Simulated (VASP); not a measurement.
**Sr (Strontium) with PBEsol: from relaxation to properties**

What structure does Sr (Strontium) take at this level, and what are its properties? The steps: full relaxation (PBEsol), second relaxation, density, ELF and potential (PBEsol), band structure (PBEsol), total and projected DOS (PBEsol) and field gradients at the nuclei (PBEsol). Left out of this account: 1 further run (phonons: it ended without a result to show). The start is a cell from a database of measured crystal structures.

Calculated with VASP 6.6.1; PBEsol; plane waves and PAW (Sr_sv).

### Step 1. Starting point

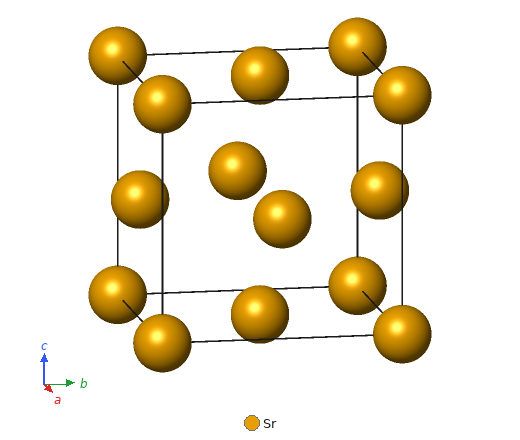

The starting structure, seen slightly off an axis (strontium orange). This picture shows the conventional cell, with its axes. Some periodic images of atoms are drawn too.

Coordinates:

```
Sr
1.0
     0.00000    3.04235    3.04235
     3.04235    0.00000    3.04235
     3.04235    3.04235    0.00000
Sr
1
Direct
  0.00000 0.00000 0.00000
```

### Step 2. Full relaxation (PBEsol)

Properties are meant for the cell that this level of theory prefers, so cell and atoms are relaxed first (ISIF = 3) until forces and stress are small; EDIFFG sets the threshold. PBEsol restores the gradient expansion of exchange and is tuned for the cells of solids.

File INCAR:

```
SYSTEM = Sr
PREC = Accurate
ENCUT = 400
EDIFF = 1E-06
NELM = 100
ISMEAR = 1
SIGMA = 0.2
LREAL = .FALSE.
ALGO = Normal
GGA = PS
NBANDS = 11
LORBIT = 11
LWAVE = .FALSE.
LCHARG = .FALSE.
KPAR = 2
IBRION = 2
NSW = 60
ISIF = 3
EDIFFG = -0.01
```

File POSCAR:

```
Sr
1.0
    0.0000000000      3.0423500000      3.0423500000
    3.0423500000      0.0000000000      3.0423500000
    3.0423500000      3.0423500000      0.0000000000
Sr
1
Direct
    0.0000000000      0.0000000000      0.0000000000
```

File KPOINTS:

```
Automatic mesh
0
Gamma
8 8 8
0 0 0
```

PAW data sets: Sr_sv (PBE family, release 64).

Command:

```bash
$ mpirun -np 2 vasp_std
```

Output:

```text
[banner, memory and clock lines left out]
running    2 mpi-ranks, on    1 nodes
 distrk:  each k-point on    1 cores,    2 groups
 distr:  one band on    1 cores,    1 groups

 POSCAR found type information on POSCAR Sr
 POSCAR found :  1 types and       1 ions
|                                                                             |
|               ----> ADVICE to this user running VASP <----                  |
|                                                                             |
|     You enforced a specific xc type in the INCAR file but a different       |
|     [... a line on the potential file left out ...]
|     I HOPE YOU KNOW WHAT YOU ARE DOING!                                     |
|                                                                             |

 LDA part: xc-table for (Slater+PW92), standard interpolation
 POSCAR, INCAR and KPOINTS ok, starting setup
 FFT: planning ... GRIDC
 FFT: planning ... GRID_SOFT
 FFT: planning ... GRID
 WAVECAR not read
 entering main loop
       N       E                     dE             d eps       ncg     rms          rms(c)
DAV:   1     0.289950407028E+02    0.28995E+02   -0.40530E+03   638   0.632E+02
DAV:   2    -0.514519766168E+00   -0.29510E+02   -0.29060E+02   770   0.131E+02
DAV:   3    -0.179384602834E+01   -0.12793E+01   -0.12629E+01   956   0.203E+01
DAV:   4    -0.183270937705E+01   -0.38863E-01   -0.38874E-01   814   0.357E+00
DAV:   5    -0.183399559125E+01   -0.12862E-02   -0.12861E-02   904   0.459E-01    0.115E+01
DAV:   6    -0.183190841458E+01    0.20872E-02   -0.59675E-03   759   0.857E-01    0.644E+00
DAV:   7    -0.183061489189E+01    0.12935E-02   -0.11208E-02   919   0.110E+00    0.250E-01
DAV:   8    -0.183055790141E+01    0.56990E-04   -0.58257E-04   876   0.154E-01    0.538E-02
DAV:   9    -0.183058174815E+01   -0.23847E-04   -0.78346E-05   968   0.438E-02    0.218E-02
DAV:  10    -0.183058723296E+01   -0.54848E-05   -0.51665E-06   773   0.187E-02    0.142E-02
DAV:  11    -0.183058650230E+01    0.73066E-06   -0.45692E-07   438   0.566E-03
   1 F= -.18305865E+01 E0= -.18316016E+01  d E =-.183059E+01
 curvature:   0.00 expect dE= 0.000E+00 dE for cont linesearch  0.000E+00
 trial: gam= 0.00000 g(F)=  0.953E-64 g(S)=  0.147E-01 ort = 0.000E+00 (trialstep = 0.100E+01)
 search vector abs. value=  0.147E-01
 bond charge predicted
       N       E                     dE             d eps       ncg     rms          rms(c)
DAV:   1    -0.197402771661E+01   -0.14344E+00   -0.33765E+00   776   0.131E+01    0.252E+00
DAV:   2    -0.187676094239E+01    0.97267E-01   -0.34991E-01   732   0.446E+00    0.117E+00
DAV:   3    -0.183508992488E+01    0.41671E-01   -0.20193E-01   970   0.248E+00    0.997E-01
DAV:   4    -0.183867017155E+01   -0.35802E-02   -0.43518E-03   730   0.516E-01    0.389E-01
DAV:   5    -0.184114387346E+01   -0.24737E-02   -0.52533E-03  1078   0.408E-01    0.180E-01
DAV:   6    -0.184153397068E+01   -0.39010E-03   -0.84974E-04  1092   0.169E-01    0.320E-02
DAV:   7    -0.184153060697E+01    0.33637E-05   -0.84863E-05  1133   0.493E-02    0.253E-02
DAV:   8    -0.184152505324E+01    0.55537E-05   -0.90694E-06  1216   0.179E-02    0.740E-03
DAV:   9    -0.184152399104E+01    0.10622E-05   -0.36292E-07   469   0.558E-03    0.146E-03
DAV:  10    -0.184152374110E+01    0.24994E-06   -0.11729E-07   358   0.220E-03
   2 F= -.18415237E+01 E0= -.18431892E+01  d E =-.109372E-01
[...]
3 F= -.18443580E+01 E0= -.18465751E+01  d E =-.137715E-01
 curvature:  -0.91 expect dE=-0.244E-04 dE for cont linesearch -0.244E-04
 ZBRENT: extrapolating
 opt :   1.8145  next Energy=    -1.844381 (dE=-0.138E-01)
 bond charge predicted
       N       E                     dE             d eps       ncg     rms          rms(c)
DAV:   1    -0.184513476179E+01   -0.77602E-03   -0.19116E-02   773   0.987E-01    0.223E-01
DAV:   2    -0.184457489268E+01    0.55987E-03   -0.20009E-03   716   0.339E-01    0.907E-02
DAV:   3    -0.184432735123E+01    0.24754E-03   -0.90199E-04   941   0.167E-01    0.792E-02
DAV:   4    -0.184435797160E+01   -0.30620E-04   -0.24655E-05   759   0.296E-02    0.359E-02
DAV:   5    -0.184437616265E+01   -0.18191E-04   -0.82696E-05   908   0.443E-02    0.788E-03
DAV:   6    -0.184437742348E+01   -0.12608E-05   -0.13626E-06   586   0.100E-02    0.150E-03
DAV:   7    -0.184437740942E+01    0.14063E-07   -0.69933E-08   334   0.260E-03
   4 F= -.18443774E+01 E0= -.18466508E+01  d E =-.137909E-01
 curvature:  -0.87 expect dE=-0.322E-06 dE for cont linesearch -0.322E-06
 trial: gam= 0.00000 g(F)=  0.203E-60 g(S)=  0.368E-06 ort =-0.737E-04 (trialstep = 0.116E+01)
 search vector abs. value=  0.368E-06
 reached required accuracy - stopping structural energy minimisation
```

Run time: 17 s. Hardware: 2 MPI ranks of AMD EPYC 7R43, shared host; peak memory 0.26 GiB; 32 s of CPU time.

The logs omit lines about the potential files and the build; timing stands in the text.

OUTCAR, selected parts (step 2):

```text
ion  position               nearest neighbor table
   1  0.000  0.000  0.000-

  LATTYP: Found a face centered cubic cell.
 ALAT       =     6.0847000000

 Subroutine GETGRP returns: Found 48 space group operations
 (whereof 48 operations were pure point group operations)

The static configuration has the point symmetry O_h .

 Found     29 irreducible k-points:

   k-points           NKPTS =     29   k-points in BZ     NKDIM =     29   number of bands    NBANDS=     11

   dimension x,y,z NGX =    28 NGY =   28 NGZ =   28
   dimension x,y,z NGXF=    56 NGYF=   56 NGZF=   56

   ENCUT  =  400.0 eV  29.40 Ry    5.42 a.u.   7.02  7.02  7.02*2*pi/ulx,y,z

   NELECT =      10.0000    total number of electrons

 k-points in reciprocal lattice and weights: Automatic mesh
   0.00000000  0.00000000  0.00000000       0.002
   0.12500000  0.00000000  0.00000000       0.016
   0.25000000  0.00000000  0.00000000       0.016
   0.37500000  0.00000000  0.00000000       0.016
   0.50000000  0.00000000  0.00000000       0.008
   0.12500000  0.12500000  0.00000000       0.012
   0.25000000  0.12500000  0.00000000       0.047
   0.37500000  0.12500000  0.00000000       0.047
   0.50000000  0.12500000  0.00000000       0.047
[...]
-0.37500000  0.50000000  0.12500000       0.023
  -0.25000000  0.50000000  0.25000000       0.012

 average (electrostatic) potential at core
       1 -40.4693

 E-fermi :   1.7096

 k-point     1 :       0.0000    0.0000    0.0000
  band No.  band energies     occupation
      1     -34.7179      2.00000
      2     -16.6057      2.00000
      3     -16.6057      2.00000
      4     -16.6057      2.00000
      5      -2.0476      2.00000
      6       4.1005     -0.00000
      7       4.1005     -0.00000
      8       4.1005     -0.00000
      9       5.6757     -0.00000
     10       5.6757     -0.00000
    ...

 k-point     2 :       0.1250    0.0000    0.0000
  band No.  band energies     occupation
      1     -34.7151      2.00000
      2     -16.6430      2.00000
      3     -16.6106      2.00000
      4     -16.6106      2.00000
      5      -1.7826      2.00000
      6       3.7180     -0.00000
      7       4.2151     -0.00000
      8       4.2151     -0.00000
      9       5.5308     -0.00000
     10       5.5308     -0.00000
    ...

 k-point     3 :       0.2500    0.0000    0.0000
  band No.  band energies     occupation
      1     -34.7085      2.00000
      2     -16.7314      2.00000
      3     -16.6225      2.00000
      4     -16.6225      2.00000
      5      -1.0528      2.00000
      6       2.9829     -0.00000
      7       4.2633     -0.00000
      8       4.2633     -0.00000
      9       5.6169     -0.00000
     10       5.6169     -0.00000
    ...

  Total        0.0015954      0.0015954      0.0015954      0.0000000      0.0000000      0.0000000
  in kB        0.0494100      0.0494100      0.0494100      0.0000000      0.0000000      0.0000000
  external PRESSURE =       0.0494100 kB  Pullay stress =       0.0000000 kB

  energy-cutoff  :      400.00
  volume of cell :       51.73
      direct lattice vectors                 reciprocal lattice vectors
     0.000000000  2.957382140  2.957382140    -0.169068445  0.169068445  0.169068445
     2.957382140  0.000000000  2.957382140     0.169068445 -0.169068445  0.169068445
     2.957382140  2.957382140 -0.000000000     0.169068445  0.169068445 -0.169068445

 POSITION                                       TOTAL-FORCE (eV/Angst)
 -----------------------------------------------------------------------------------
      5.91476      2.95738      2.95738         0.000000     -0.000000      0.000000
 -----------------------------------------------------------------------------------
    total drift:                                0.000000      0.000000      0.000000

  FREE ENERGIE OF THE ION-ELECTRON SYSTEM (eV)
  ---------------------------------------------------
  free  energy   TOTEN  =        -1.8443774094 eV

  energy  without entropy=       -1.8511974622  energy(sigma->0) =       -1.84665076

 reached required accuracy - stopping structural energy minimisation

 total charge
# of ion       s       p       d       tot
------------------------------------------
    1        2.068   5.680   0.144   7.892

[... 3 further parts left out ...]
```

CONTCAR:

```
Sr
   1.00000000000000
     0.0000000000000000    2.9573821398878346    2.9573821398878346
     2.9573821398878346    0.0000000000000000    2.9573821398878346
     2.9573821398878346    2.9573821398878346   -0.0000000000000000
  Sr
     1
Direct
     0.0000000000000000    1.0000000000000000    1.0000000000000000
```

The k-mesh is coarse for a metal. The PAW data sets were made with PBE, which is usual practice but a small mismatch for other functionals. After so large a change of volume the plane waves of the start cell no longer fit, so the final stress carries a basis-set error. The run keeps the 48 symmetry operations of its start, so it cannot find a distortion of lower symmetry.

The steps of the relaxation:

| step | energy less that of the first step (eV) | largest force (eV/Å) | pressure (GPa) | volume (Å³) |
| --- | --- | --- | --- | --- |
| 1 | 0.0000 | 0.0000 | -0.91 | 56.32 |
| 2 | -0.0109 | 0.0000 | -0.44 | 53.76 |
| 3 | -0.0138 | 0.0000 | -0.04 | 51.91 |
| 4 | -0.0138 | 0.0000 | 0.00 | 51.73 |

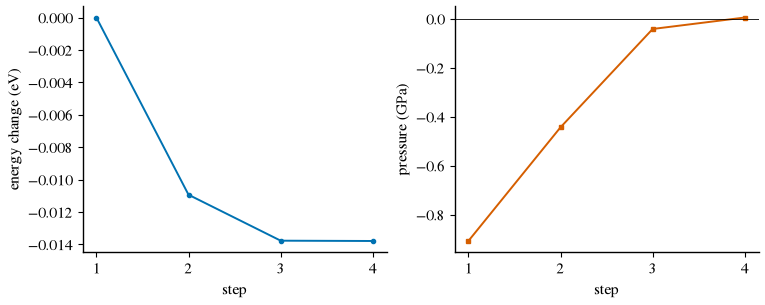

Energy and pressure along the relaxation.

| conventional cell, symmetrised | before | after | change |
| --- | --- | --- | --- |
| a (Å) | 6.085 | 5.915 | -2.8 % |
| b (Å) | 6.085 | 5.915 | -2.8 % |
| c (Å) | 6.085 | 5.915 | -2.8 % |
| volume (Å³/atom) | 56.32 | 51.73 | -8.1 % |

The relaxed structure:

```
Sr
1.0
     0.00000    2.95738    2.95738
     2.95738    0.00000    2.95738
     2.95738    2.95738    0.00000
Sr
1
Direct
  0.00000 0.00000 0.00000
```

This step gave:

```yaml
electrons: 10
bands: 11
irreducible_k_points: 29
symmetry_operations: 48
free_energy_toten: -1.844 eV
energy_at_zero_smearing: -1.847 eV
fermi_energy: 1.710 eV
pressure: 0.004941 GPa
metallic: yes
scf_cycles_over_all_ionic_steps: 37
```

It ends with forces that vanish by symmetry and a pressure of 0.00 GPa. The volume lies -8.1 % from that of the database's start, which holds the thermal and zero-point expansion of its experiment.

### Step 3. Second relaxation

The basis stayed that of the start cell while the cell moved. A rerun from the cell reached resets it; the error of the finite cutoff stays.

INCAR is that of step 2.

File POSCAR:

```
Sr
1.0
    0.0000000000      2.9573821399      2.9573821399
    2.9573821399      0.0000000000      2.9573821399
    2.9573821399      2.9573821399      0.0000000000
Sr
1
Direct
    0.0000000000      0.0000000000      0.0000000000
```

KPOINTS is that of step 2.

Command:

```bash
$ mpirun -np 2 vasp_std
```

Output:

```text
[banner, memory and clock lines left out]
running    2 mpi-ranks, on    1 nodes
 distrk:  each k-point on    1 cores,    2 groups
 distr:  one band on    1 cores,    1 groups

 POSCAR found type information on POSCAR Sr
 POSCAR found :  1 types and       1 ions
 [... a notice as in an earlier step ...]

 LDA part: xc-table for (Slater+PW92), standard interpolation
 POSCAR, INCAR and KPOINTS ok, starting setup
 FFT: planning ... GRIDC
 FFT: planning ... GRID_SOFT
 FFT: planning ... GRID
 WAVECAR not read
 entering main loop
       N       E                     dE             d eps       ncg     rms          rms(c)
DAV:   1     0.280041004817E+02    0.28004E+02   -0.42092E+03   638   0.643E+02
DAV:   2    -0.639321668165E+00   -0.28643E+02   -0.28111E+02   731   0.135E+02
DAV:   3    -0.179290078464E+01   -0.11536E+01   -0.11455E+01   934   0.204E+01
DAV:   4    -0.184926629251E+01   -0.56366E-01   -0.56275E-01   809   0.429E+00
DAV:   5    -0.185015940940E+01   -0.89312E-03   -0.89310E-03   913   0.472E-01    0.121E+01
DAV:   6    -0.184619501421E+01    0.39644E-02   -0.57215E-03   835   0.824E-01    0.685E+00
DAV:   7    -0.184372176019E+01    0.24733E-02   -0.10776E-02   954   0.106E+00    0.237E-01
DAV:   8    -0.184366750549E+01    0.54255E-04   -0.41213E-04   831   0.133E-01    0.530E-02
DAV:   9    -0.184368739480E+01   -0.19889E-04   -0.71712E-05   991   0.417E-02    0.215E-02
DAV:  10    -0.184369143746E+01   -0.40427E-05   -0.50066E-06   742   0.181E-02    0.154E-02
DAV:  11    -0.184369093765E+01    0.49980E-06   -0.41395E-07   435   0.524E-03
   1 F= -.18436909E+01 E0= -.18459638E+01  d E =-.184369E+01
 curvature:   0.00 expect dE= 0.000E+00 dE for cont linesearch  0.000E+00
 trial: gam= 0.00000 g(F)=  0.733E-65 g(S)=  0.119E-05 ort = 0.000E+00 (trialstep = 0.100E+01)
 search vector abs. value=  0.119E-05
 reached required accuracy - stopping structural energy minimisation
```

Elapsed: 5.2 s, on 2 MPI ranks; peak memory 0.24 GiB.

From OUTCAR (step 3):

```text
  LATTYP: Found a face centered cubic cell.
 ALAT       =     5.9147642798

The static configuration has the point symmetry O_h .

 Found     29 irreducible k-points:

   ENCUT  =  400.0 eV  29.40 Ry    5.42 a.u.   6.82  6.82  6.82*2*pi/ulx,y,z

   NELECT =      10.0000    total number of electrons

 E-fermi :   1.7096

 k-point     1 :       0.0000    0.0000    0.0000
  band No.  band energies     occupation
      1     -34.7180      2.00000
      2     -16.6054      2.00000
      3     -16.6054      2.00000
      4     -16.6054      2.00000
      5      -2.0480      2.00000
      6       4.1006     -0.00000
      7       4.1006     -0.00000
      8       4.1006     -0.00000
      9       5.6759     -0.00000
     10       5.6759     -0.00000
    ...

 k-point     2 :       0.1250    0.0000    0.0000
  band No.  band energies     occupation
      1     -34.7152      2.00000
      2     -16.6427      2.00000
      3     -16.6103      2.00000
      4     -16.6103      2.00000
      5      -1.7829      2.00000
      6       3.7182     -0.00000
      7       4.2153     -0.00000
      8       4.2153     -0.00000
      9       5.5310     -0.00000
     10       5.5310     -0.00000
    ...

  Total        0.0028694      0.0028694      0.0028694      0.0000000      0.0000000     -0.0000000
  in kB        0.0888702      0.0888702      0.0888702      0.0000000      0.0000000     -0.0000000
  external PRESSURE =       0.0888702 kB  Pullay stress =       0.0000000 kB

  energy-cutoff  :      400.00
  volume of cell :       51.73
      direct lattice vectors                 reciprocal lattice vectors
     0.000000000  2.957382140  2.957382140    -0.169068445  0.169068445  0.169068445
     2.957382140  0.000000000  2.957382140     0.169068445 -0.169068445  0.169068445
     2.957382140  2.957382140  0.000000000     0.169068445  0.169068445 -0.169068445

 POSITION                                       TOTAL-FORCE (eV/Angst)
 -----------------------------------------------------------------------------------
      0.00000      0.00000      0.00000        -0.000000      0.000000      0.000000
 -----------------------------------------------------------------------------------
    total drift:                               -0.000000     -0.000000     -0.000000

  FREE ENERGIE OF THE ION-ELECTRON SYSTEM (eV)
  ---------------------------------------------------
  free  energy   TOTEN  =        -1.8436909377 eV

  energy  without entropy=       -1.8505094556  energy(sigma->0) =       -1.84596378

 total charge
# of ion       s       p       d       tot
------------------------------------------
    1        2.068   5.678   0.144   7.890

[... 6 parts as in an earlier step ...]

[... 5 further parts left out ...]
```

CONTCAR:

```
Sr
   1.00000000000000
     0.0000000000000000    2.9573821399000000    2.9573821399000000
     2.9573821399000000    0.0000000000000000    2.9573821399000000
     2.9573821399000000    2.9573821399000000    0.0000000000000000
  Sr
     1
Direct
     0.0000000000000000    0.0000000000000000    0.0000000000000000
```

Little changed from the start: no atom moved by 0.005 Å and no cell edge by 0.1 %.

This step gave:

| Item | Value |
| --- | --- |
| energy at zero smearing | -1.846 eV |
| pressure | 0.008887 GPa |
| SCF cycles over all ionic steps | 11 |

It ends with forces that vanish by symmetry and a pressure of 0.01 GPa. The volume moved by under 0.01 %: the run met its threshold at the first step.

(Continued in part 2 of 3.)

[Lines on the potential files, build, host, timing and source positions are cut from VASP's logs without a mark.]

[Logs are printed without paths, hosts, clocks, repeated set-up lines and the standing remarks that a program may print on its own settings, such as how far it seeks lower states.]

[Hosts, paths, dates, database ids (printed as entryN), source tags and the programs' standing remarks are cut or masked in the printed files.]

[A measured line is paired with the nearest computed mode of its activity, which favours agreement.]

[In band tables of VASP the shares of atoms and orbitals are scaled to a sum of 1 inside the atoms' spheres.]
